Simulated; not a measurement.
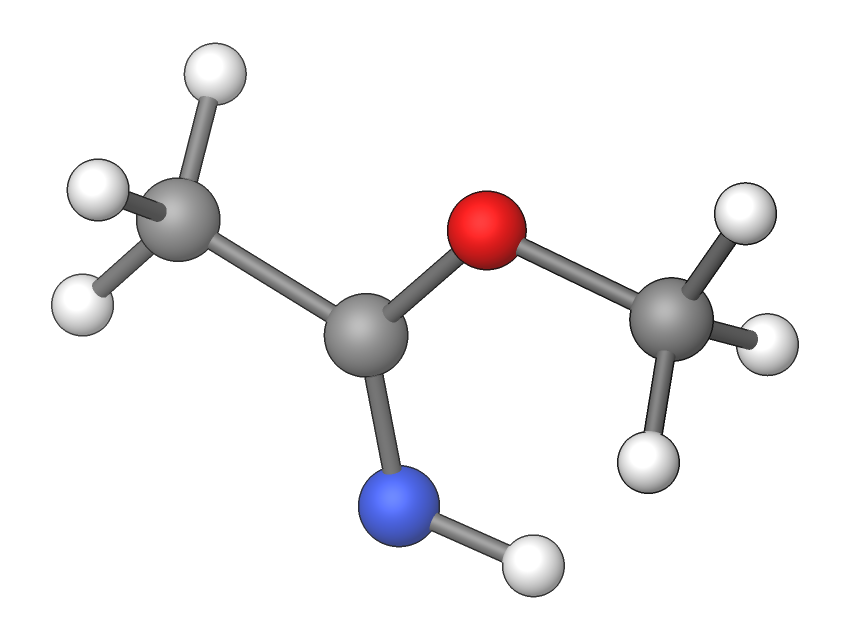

Rendered structure (ball-and-stick style). Colours: hydrogen white, carbon grey, oxygen red, nitrogen blue.

The geometry was computed by an optimisation with PBE0-D4/def2-TZVP.

What does the picture show?

Formula C₃H₇NO. The point group is Cs. Coordination: 2 C tetrahedral; 1 C trigonal planar; 1 O bent; 1 N bent.

The parts below concern this one geometry. Atoms keep their numbers from picture to picture.

Electronic properties

Method: RKS PBE0-D4/def2-TZVPP.

Predict the main results.

- HOMO energy (Kohn–Sham orbital): −7.82 eV
- LUMO energy (Kohn–Sham orbital): 0.85 eV
- HOMO–LUMO gap: 8.67 eV
- dispersion correction: −16.2 kJ/mol

Thermal motion

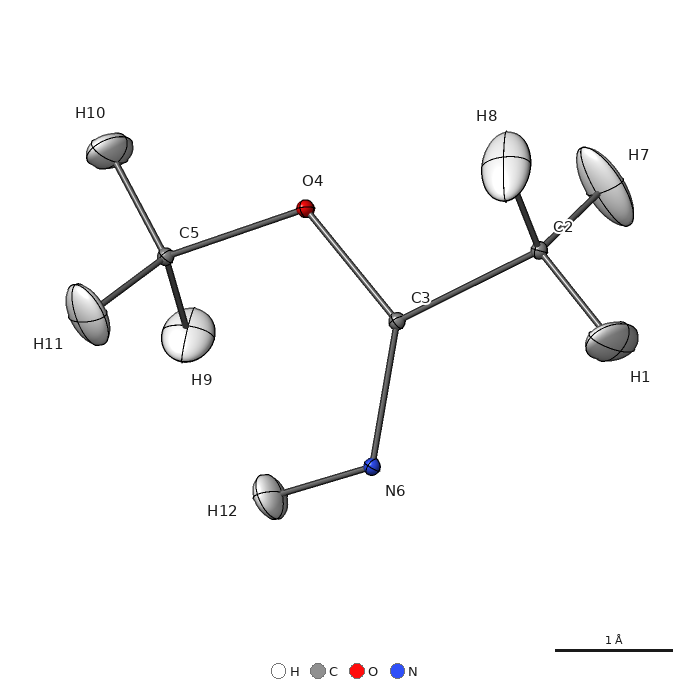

Displacement ellipsoids at the 50 % level, from the internal vibrations of the free molecule (harmonic, no overall translation or rotation; no half-axis is drawn under 0.075 Å). Vibrations computed with RKS PBE0-D4/def2-TZVP. Temperature: 100 K.

Give the displacement parameters, one line for each set of equivalent atoms.

```json
{"atom": "H1", "U_eq (Å²)": "0.0271", "rms amplitudes (Å)": "0.079, 0.130, 0.241"}
{"atom": "C2", "U_eq (Å²)": "0.0014", "rms amplitudes (Å)": "0.033, 0.039, 0.040"}
{"atom": "C3", "U_eq (Å²)": "0.0013", "rms amplitudes (Å)": "0.031, 0.034, 0.044"}
{"atom": "O4", "U_eq (Å²)": "0.0020", "rms amplitudes (Å)": "0.029, 0.034, 0.063"}
{"atom": "C5", "U_eq (Å²)": "0.0017", "rms amplitudes (Å)": "0.033, 0.043, 0.047"}
{"atom": "N6", "U_eq (Å²)": "0.0012", "rms amplitudes (Å)": "0.030, 0.031, 0.040"}
{"atom": "H7, H8", "U_eq (Å²)": "0.0304", "rms amplitudes (Å)": "0.079, 0.137, 0.257"}
{"atom": "H9, H11", "U_eq (Å²)": "0.0213", "rms amplitudes (Å)": "0.079, 0.145, 0.191"}
{"atom": "H10", "U_eq (Å²)": "0.0192", "rms amplitudes (Å)": "0.081, 0.122, 0.190"}
{"atom": "H12", "U_eq (Å²)": "0.0147", "rms amplitudes (Å)": "0.074, 0.130, 0.147"}
```

Charges

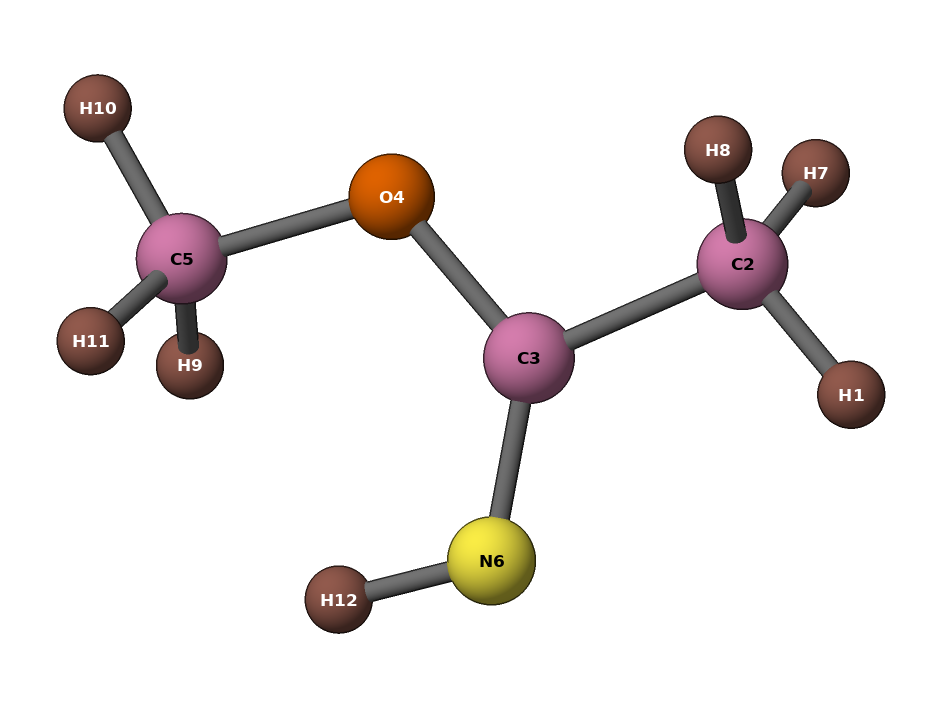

The questions are on Mulliken charges. Properties computed with RKS PBE0-D4/def2-TZVP.

List the Mulliken charges.

```csv
atom,value (e)
H1,0.15
C2,−0.33
C3,0.18
O4,−0.22
C5,−0.28
N6,−0.37
H7,0.13
H8,0.13
H9,0.14
H10,0.15
H11,0.14
H12,0.20
```

Vibrations

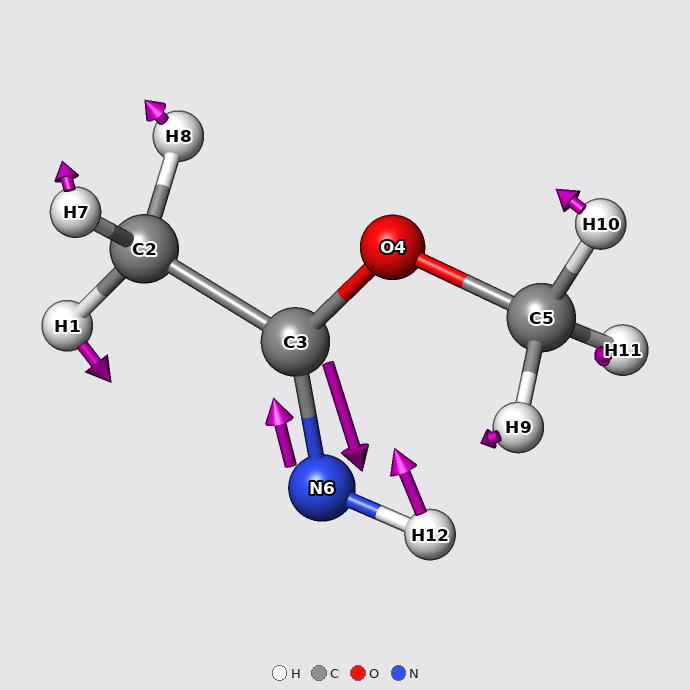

The arrows show one normal mode. Harmonic vibrations computed with RKS PBE0-D4/def2-TZVP at a stationary point of the same level.

At what wavenumber does it lie?

1754 cm⁻¹; it is mode 23 of 30 counted from the lowest.

Mulliken values depend strongly on the basis set and can even reverse the polarity of a bond.

Wall times with 12 atoms in the input: PBE0-D4/def2-TZVPP, 2 s; PBE0-D4/def2-TZVP, 40 s; PBE0-D4/def2-TZVP vibrational analysis, 1.8 min. They ran on 4 threads (processor not recorded). Each time covers all that its run computed. The program was a development build.
